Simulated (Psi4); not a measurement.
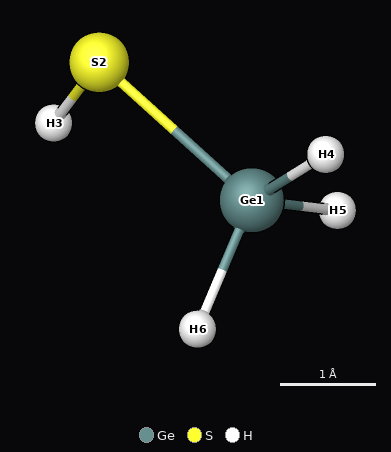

The input geometry (ball-and-stick view, seen at a tilt; atoms are numbered from 1 in the order of the input). Sticks mark near contacts.

# GeH4S (charge −1): energy and gradient calculation

System: GeH4S (Ge(SH)H3), charge −1, multiplicity 2.
Method: M06-L/def2-SVPD, UKS (Psi4 1.11).

The run did not end well. The geometry is that of the parent species in another charge or spin state. The geometry comes from this level: GFN2-xTB.

**Input (run.py)**
```python
import psi4

psi4.set_memory(1600000000)
psi4.set_num_threads(1)
psi4.set_output_file('run.log', False)

molecule = psi4.geometry("""
-1 2
Ge
S 1 2.19427
H 2 1.327205 1 94.34825
H 1 1.492027 2 107.19398 3 178.90179
H 1 1.501264 4 109.8639 2 120.62804
H 1 1.501387 4 109.60339 5 119.38501
symmetry c1
no_reorient
no_com
""")

options = {'basis': 'def2-SVPD', 'reference': 'uks', 'puream': True, 'e_convergence': 1e-09, 'd_convergence': 1e-06, 'scf_type': 'pk', 'dft_radial_points': 99, 'dft_spherical_points': 590, 'maxiter': 150, 'level_shift': 0.3, 'level_shift_cutoff': 1e-09}
psi4.set_options(options)

result, w = psi4.gradient('M06-L', molecule=molecule, return_wfn=True)
psi4.oeprop(w, 'QUADRUPOLE', 'MULLIKEN_CHARGES', 'WIBERG_LOWDIN_INDICES', title='M06-L')
print('gradient / Eh bohr^-1')
print(result.np.round(6))
print(f'energy = {w.energy():.10f} Eh')
for k, v in sorted(psi4.core.scalar_variables().items()):
    print(f'{k:45s} {v:18.10f}')
```

Command:
```bash
python run.py
```

**What the program printed**
```
h
    h
    h

    -----------------------------------------------------------------------

    Memory:     1.5 GiB
    Threads:    1
                ecpint, einsums, f̶o̶r̶t̶e̶, gauxc, gcp, g̶d̶m̶a̶, geometric, g̶p̶u̶_̶d̶f̶c̶c̶,
                i̶n̶t̶e̶g̶r̶a̶t̶o̶r̶x̶x̶, i̶p̶i̶, libefp, m̶d̶i̶, m̶p̶2̶d̶, m̶r̶c̶c̶, ooo,
                o̶p̶e̶n̶f̶e̶r̶m̶i̶o̶n̶p̶s̶i̶4̶, pcmsolver, p̶s̶i̶4̶f̶o̶c̶k̶c̶i̶, p̶s̶i̶x̶a̶s̶,
                p̶y̶e̶i̶n̶s̶u̶m̶s̶, r̶e̶s̶p̶, s̶i̶m̶i̶n̶t̶, s̶n̶s̶m̶p̶2̶,
                v̶2̶r̶d̶m̶_̶c̶a̶s̶s̶c̶f̶

gradient() will perform analytic gradient computation.

   => Loading Basis Set <=

    Name: DEF2-SVPD
    Role: ORBITAL
    Keyword: BASIS

         ---------------------------------------------------------
                                   SCF
                              UKS Reference
                        1 Threads,   1525 MiB Core
         ---------------------------------------------------------

  ==> Geometry <==

    Molecular point group: c1
    Full point group: C1

    Geometry (in Angstrom), charge = -1, multiplicity = 2:

       Center              X                  Y                   Z               Mass
    ------------   -----------------  -----------------  -----------------  -----------------
         GE          -0.000086111688     0.011808669069    -0.645466293606    73.921177761000
         S           -0.000086111688     0.011808669069     1.548803706394    31.972071174400
         H           -0.000086111688    -1.311576155500     1.649430333715     1.007825032230
         H           -0.027404615760     1.436894306734    -1.086520931247     1.007825032230
         H           -1.201413765303    -0.711302007972    -1.181858328507     1.007825032230
         H            1.237952339523    -0.654765572320    -1.171871553655     1.007825032230

  Running in c1 symmetry.

  Rotational constants: A =      2.18067  B =      0.14377  C =      0.14168 [cm^-1]
  Rotational constants: A =  65374.75065  B =   4310.04713  C =   4247.36017 [MHz]
  Nuclear repulsion =  179.626286145810724

  Charge       = -1
  Multiplicity = 2
  Electrons    = 53
  Nalpha       = 27
  Nbeta        = 26

  ==> Algorithm <==

  SCF Algorithm Type is PK.
  DIIS enabled.
  MOM disabled.
  Fractional occupation disabled.
  Guess Type is SAD.
  Energy threshold   = 1.00e-09
  Density threshold  = 1.00e-06
  Integral threshold = 1.00e-12

  ==> Primary Basis <==

  Basis Set: DEF2-SVPD
    Blend: DEF2-SVPD
    Number of shells: 41
    Number of basis functions: 97
    Number of Cartesian functions: 103
    Spherical Harmonics?: true
    Max angular momentum: 2

  ==> DFT Potential <==

   => LibXC <=

    Version 7.1.2

   => Composite Functional: M06-L <=

    M06-L Meta-GGA XC Functional

    Deriv               =              1
    GGA                 =           TRUE
    Meta                =           TRUE

    Exchange Hybrid     =          FALSE
    MP2 Hybrid          =          FALSE

   => Exchange Functionals <=

    1.0000   XC_MGGA_X_M06_L

   => Correlation Functionals <=

    1.0000   XC_MGGA_C_M06_L

   => LibXC Density Thresholds  <==

    XC_MGGA_C_M06_L:  1.00E-12
    XC_MGGA_X_M06_L:  1.00E-15

   => Molecular Quadrature <=

    Radial Scheme          =       TREUTLER
    Pruning Scheme         =           NONE
    Nuclear Scheme         =       TREUTLER

    Blocking Scheme        =         OCTREE
    BS radius alpha        =              1
    Pruning alpha          =              1
    Radial Points          =             99
    Spherical Points       =            590
    Total Points           =         336127
    Total Blocks           =           2458
    Max Points             =            256
    Max Functions          =             96
    Weights Tolerance      =       1.00E-15

  ==> Integral Setup <==

  Using in-core PK algorithm.
   Calculation information:
      Number of atoms:                   6
      Number of AO shells:              41
      Number of primitives:             77
      Number of atomic orbitals:       103
      Number of basis functions:        97

      Integral cutoff                 1.00e-12
      Number of threads:                 1

  Performing in-core PK
  Using 22595762 doubles for integral storage.
  We computed 359598 shell quartets total.
  Whereas there are 371091 unique shell quartets.

  ==> DiskJK: Disk-Based J/K Matrices <==

    J tasked:                  Yes
    K tasked:                   No
    wK tasked:                  No
    Memory [MiB]:              675
    Schwarz Cutoff:          1E-12

  Cached 20.0% of DFT collocation blocks in 0.409 [GiB].

  Minimum eigenvalue in the overlap matrix is 5.7046523841E-04.
  Reciprocal condition number of the overlap matrix is 8.2424723034E-05.
    Using symmetric orthogonalization.

  ==> Pre-Iterations <==

  SCF Guess: Superposition of Atomic Densities via on-the-fly atomic UHF (no occupation information).

   -------------------------
    Irrep   Nso     Nmo
   -------------------------
     A         97      97
   -------------------------
    Total      97      97
   -------------------------

  ==> Iterations <==

                        Total Energy        Delta E     RMS |[F,P]|

   @UKS iter SAD: -2474.05359653562800   -2.47405e+03   0.00000e+00
   @UKS iter   1: -2475.28815399882160   -1.23456e+00   2.68187e-02 DIIS/ADIIS/SHIFT
   @UKS iter   2: -2472.40588869579278    2.88227e+00   5.53791e-02 DIIS/ADIIS/SHIFT
   @UKS iter   3: -2476.76733149051597   -4.36144e+00   1.10790e-02 DIIS/ADIIS/SHIFT
   @UKS iter   4: -2477.10693412616365   -3.39603e-01   1.27927e-03 DIIS/ADIIS/SHIFT
   @UKS iter   5: -2477.11494538532042   -8.01126e-03   2.29025e-04 DIIS/ADIIS/SHIFT
   @UKS iter   6: -2477.11605000810869   -1.10462e-03   1.33093e-04 DIIS/ADIIS/SHIFT
   @UKS iter   7: -2477.11665881151293   -6.08803e-04   1.03121e-04 DIIS/ADIIS/SHIFT
   @UKS iter   8: -2477.11712924532412   -4.70434e-04   8.67247e-05 DIIS/SHIFT
   @UKS iter   9: -2477.11754337441926   -4.14129e-04   7.70185e-05 DIIS/SHIFT
[... 90 lines of further cycles ...]
   @UKS iter 100: -2477.12016723795205   -2.06881e-05   3.73415e-05 DIIS/SHIFT
   @UKS iter 101: -2477.12021866295117   -5.14250e-05   2.13146e-05 DIIS/SHIFT
   @UKS iter 102: -2477.12022864723167   -9.98428e-06   2.00016e-05 DIIS/SHIFT
   @UKS iter 103: -2477.12022096930968    7.67792e-06   2.57112e-05 DIIS/SHIFT
   @UKS iter 104: -2477.12021525571345    5.71360e-06   2.93199e-05 DIIS/SHIFT
   @UKS iter 105: -2477.12022467961742   -9.42390e-06   2.70340e-05 DIIS/SHIFT
   @UKS iter 106: -2477.12022234071628    2.33890e-06   3.01422e-05 DIIS/SHIFT
   @UKS iter 107: -2477.12022989722300   -7.55651e-06   2.87697e-05 DIIS/SHIFT
   @UKS iter 108: -2477.12024394762147   -1.40504e-05   2.50854e-05 DIIS/SHIFT
   @UKS iter 109: -2477.12026202514471   -1.80775e-05   2.07520e-05 DIIS/SHIFT
```

**Outcome**

```json
{"quantity": "outcome", "value": "stopped at the time limit"}
{"quantity": "hardware", "value": "1 thread of Intel Xeon (Granite Rapids), 128 GiB of memory available, shared host"}
{"quantity": "wall time", "value": "5.7 min"}
{"quantity": "peak memory", "value": "0.83 GiB"}
```

The run was cut off by its time limit, so the output is incomplete. The record of the run, not the program, notes: occupations held by overlap or a lasting level shift; may not be the lowest state.
